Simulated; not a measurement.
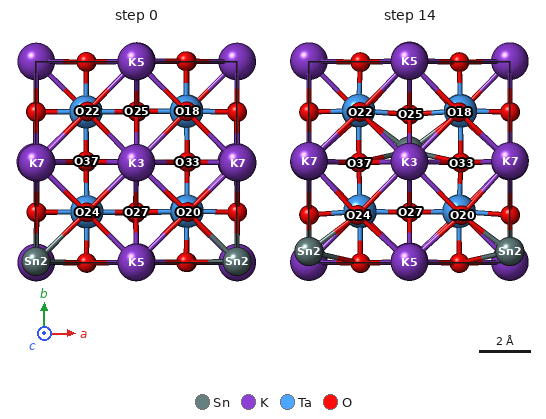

The structure of a defect cell of composition Sn$_{2}$K$_{6}$Ta$_{8}$O$_{24}$ before (left) and after (right) a relaxation, at one scale.

Style: ball-and-stick. Shown: the cell of the calculation (origin shifted), along the c axis.

All numbers below come from an electronic-structure code, DFT, PBEsol, PAW, plane waves. (plane-wave cutoff 420 eV; k-point mesh 1 × 1 × 1; mesh shifted by (0.25, 0.25, 0.25); no spin polarisation; atoms relaxed in a fixed cell; force threshold 0.03 eV/Å; at most 80 steps)

Q: Summarise the run.

A: A Sn atom moves most: 0.44 Å along +b. Largest moves by element: Sn 0.44 Å, O 0.15 Å, Ta 0.09 Å, K 0.08 Å. The cell stays as it was. Near-neighbour distances that change, for instance: O–Sn 2.820 → 2.386 Å, O–Sn 2.853 → 2.426 Å, O–Sn 2.827 → 2.418 Å, O–Sn 2.798 → 2.413 Å. Among the angles between lasting bonds that change: Ta–O–Ta 178.6° → 169.3°, Ta–O–Ta 178.8° → 170.1°, Ta–O–Ta 178.0° → 169.5°. Over 11 accepted moves (14 points after the start) the energy falls by 0.745 eV per cell of the calculation. The largest force component goes from 1.6 to 0.022 eV/Å. The line search rejected the trial steps at points 6, 10 of the run, counted from 0. 1 step only repeated the SCF at the same geometry.

Limits of the set-up: the periodic images lie only 8.0 Å apart, so the values are limited by the cell's size.

The PBEsol relaxation behind this (40 atoms in its input) took 26 s on 8 threads of Intel Xeon 6975P-C. Launch command: `dft run in.yaml --threads 8 --pin off --max-ram 13300MiB --runs-dir r --events-out ev --progress --plain`. The host was shared, so the time is rough. The program was a development build.
